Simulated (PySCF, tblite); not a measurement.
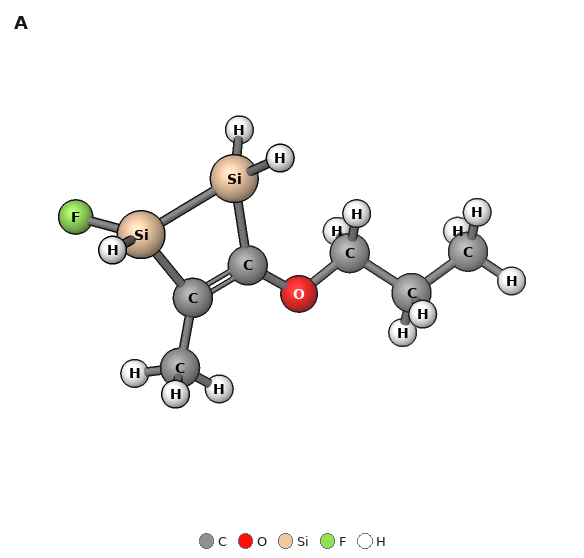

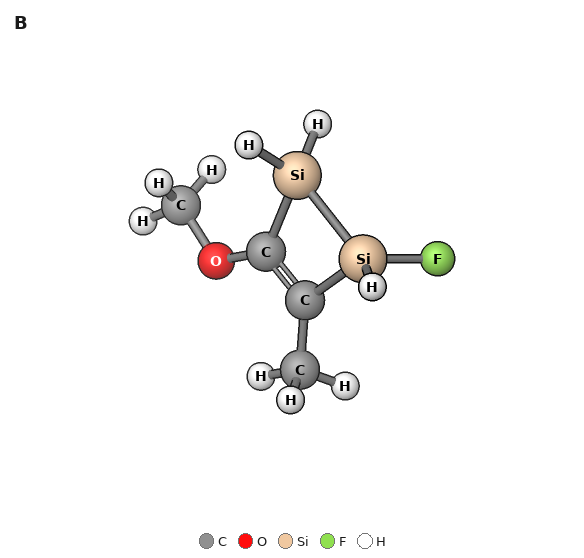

Two related species, optimised with GFN2-xTB; properties computed with PySCF 2.14.0. Both: charge 0, singlet.

**What are A and B?**

A is C6H13FOSi2 (CCCOC1=C(C)[Si@H](F)[SiH2]1), B is C4H9FOSi2 (COC1=C(C)[Si@@H](F)[SiH2]1).

Compare them. With PBE0/pcSseg-1: dipole moment (D), HOMO–LUMO gap (eV), HOMO energy (Kohn–Sham orbital) (eV), shielding of O (ppm), Hirshfeld charge of O (e), IAO charge of O (e). With GFN2-xTB: mean O–C length (Å).

```json
{"quantity": "dipole moment (D)", "A": "2.76", "B": "2.52"}
{"quantity": "HOMO–LUMO gap (eV)", "A": "6.57", "B": "6.53"}
{"quantity": "HOMO energy (Kohn–Sham orbital) (eV)", "A": "−6.78", "B": "−6.83"}
{"quantity": "shielding of O (ppm)", "A": "163.2", "B": "194.3"}
{"quantity": "Hirshfeld charge of O (e)", "A": "−0.09", "B": "−0.10"}
{"quantity": "IAO charge of O (e)", "A": "−0.32", "B": "−0.32"}
{"quantity": "mean O–C length (Å)", "A": "1.382", "B": "1.381"}
```

Each is one conformer, and GFN2-xTB frequency runs at these geometries show minima.

The geometry is semi-empirical. Around Si such bond lengths and angles can be off by a tenth of an ångström or more and by several degrees, and values that hang on the shape move with them.

Wall-clock times with 17 to 23 atoms in the input: PBE0/pcSseg-1 NMR shielding in PySCF (2 runs), 57 s to 1.8 min each. They ran on one thread of Arm Neoverse N1. Each time covers all that its run computed. The hosts were shared with other jobs, which can slow a run.
